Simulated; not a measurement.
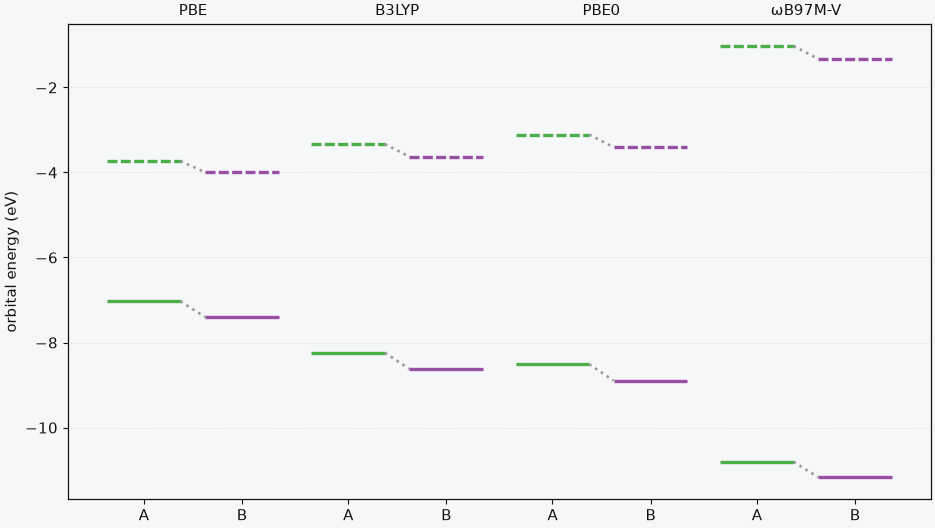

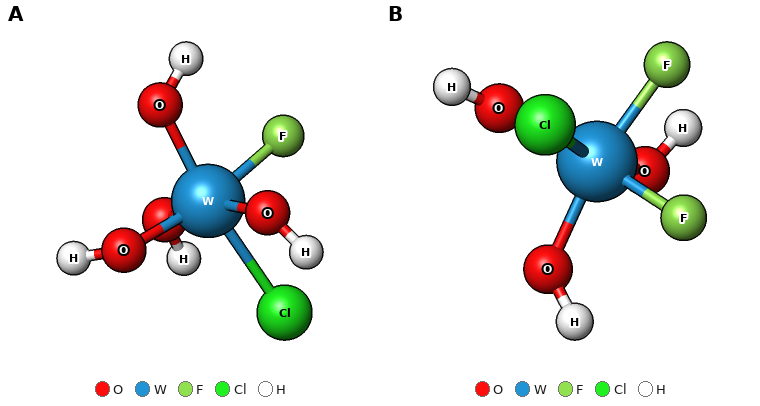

One change: A, WH₄O₄ClF (SMILES [OH][W]([OH])([OH])([OH])([F])[Cl]), becomes B, WH₃O₃ClF₂ (SMILES [OH][W]([OH])([OH])([F])([F])[Cl]). OH on W is replaced by F. HOMO (solid) and LUMO (dashed) computed in def2-TZVPP at PBE0-D4/def2-TZVP geometries, both minima by their frequencies, gas phase.

### What does the change do to HOMO and LUMO?

PBE: the HOMO falls by 0.37 eV, the LUMO falls by 0.26 eV, and the separation goes from 3.30 to 3.40 eV. B3LYP: the HOMO falls by 0.38 eV, the LUMO falls by 0.29 eV, and the separation goes from 4.91 to 4.99 eV. PBE0: the HOMO falls by 0.39 eV, the LUMO falls by 0.30 eV, and the separation goes from 5.40 to 5.49 eV. ωB97M-V: the HOMO falls by 0.37 eV, the LUMO falls by 0.30 eV, and the separation goes from 9.78 to 9.84 eV.

### Do the functionals agree on the effect?

They agree on the direction for both levels; the HOMO shift lies between −0.39 and −0.37 eV and the LUMO shift between −0.30 and −0.26 eV, while the separations themselves differ by up to 6.5 eV between functionals.

Known limits of this run: core potentials past krypton; spin-orbit coupling is left out, and with W it can shift these values.
